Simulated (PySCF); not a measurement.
**Run report: GaBr, geometry relaxation**

- system: GaBr
- method: PBE0-D3(BJ)/def2-TZVPD geometry optimisation, gas phase (PySCF 2.14.0)

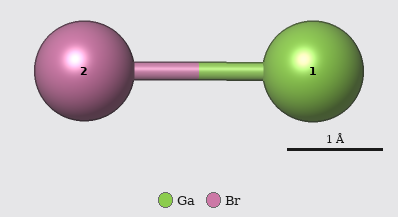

*The structure as given in the input (ball-and-stick view, seen on its broad side; atoms are numbered from 1 in the order of the input). Sticks mark near contacts.*

Bond lengths as drawn: Br–Ga 2.41 Å.

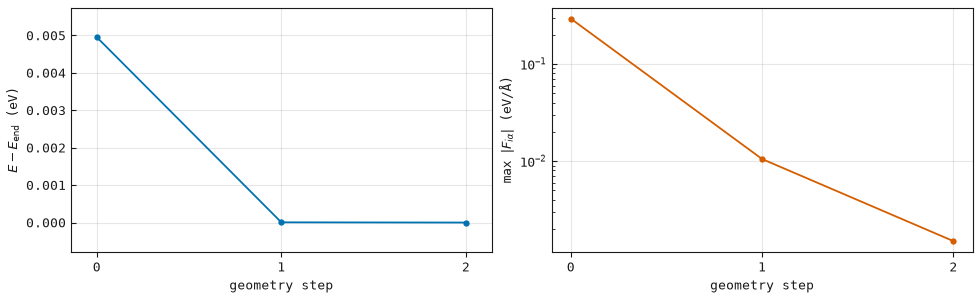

*Progress of the relaxation, step by step (steps are counted from 0).*

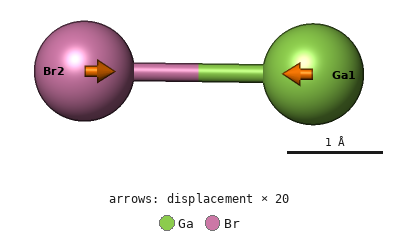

*The starting structure with the displacements as orange arrows, magnified 20 times (ball-and-stick view, seen at a tilt). The two geometries are laid on each other by the best rigid fit.*

Over 2 geometry steps the energy falls by 0.005 eV. Largest force component: 0.29 eV/Å at the start, 0.0015 eV/Å at the end. The largest moves after the best rigid fit, 0.017 Å, are those of Ga1 and Br2. By element the largest moves are Ga 0.017 Å, Br 0.017 Å. Distances before and after: Ga1–Br2 2.408 → 2.375 Å. (Atoms are counted from 1 in the order of the input.)

The input that produced these results follows, with the program's output.

## Input file
```
{"job": {"xc": "PBE0", "basis": "def2-TZVPD", "d3": "d3bj", "grid": 3, "kind": "geom", "shake": 0.01}, "charge": 0, "multiplicity": 1, "parts": [{"atoms": "0-0", "charge": 1, "multiplicity": 1}, {"atoms": "1-1", "charge": -1, "multiplicity": 1}]}
Ga     0.032899    -0.016090    -0.145538
Br     0.206118     0.156011    -2.541081
```

The first line tells a small driver script what to run in PySCF; the rest is the geometry in Å.

Run as:
```bash
OMP_NUM_THREADS=1 python <driver script> task.json out
```

## What the program printed
```
step   0  E = -4498.52723369  max force = 0.005698
step   1  E = -4498.52741556  max force = 0.000204
step   2  E = -4498.52741578  max force = 0.000029
optimisation converged
```

## Trajectory as extended XYZ (Å, eV, eV/Å), 3 frames, from step=0 to step=2
```
2
Properties=species:S:1:pos:R:3:forces:R:3 step=0 energy=-122411.16108
Ga    0.0329   -0.0161   -0.1455    0.0211   0.0210  -0.2930
Br    0.2061    0.1560   -2.5411   -0.0211  -0.0210   0.2930
2
Properties=species:S:1:pos:R:3:forces:R:3 step=1 energy=-122411.16603
Ga   -0.0684   -0.1000   -0.1839   -0.0012  -0.0004   0.0105
Br    0.3074    0.2399   -2.5028    0.0012   0.0004  -0.0105
2
Properties=species:S:1:pos:R:3:forces:R:3 step=2 energy=-122411.16603
Ga   -0.0682   -0.0995   -0.1833    0.0002   0.0009   0.0015
Br    0.3072    0.2395   -2.5033   -0.0002  -0.0009  -0.0015
```

## Key numbers

- outcome: converged
- total energy: −4498.527416 hartree
- dipole moment: 2.51 D
- point group: Cinfv
- hardware: 1 CPU thread, shared host
- wall time: 14 s
- peak memory: 0.45 GiB

Hardware used: one thread of Arm Neoverse V1. The machine was shared with other jobs.
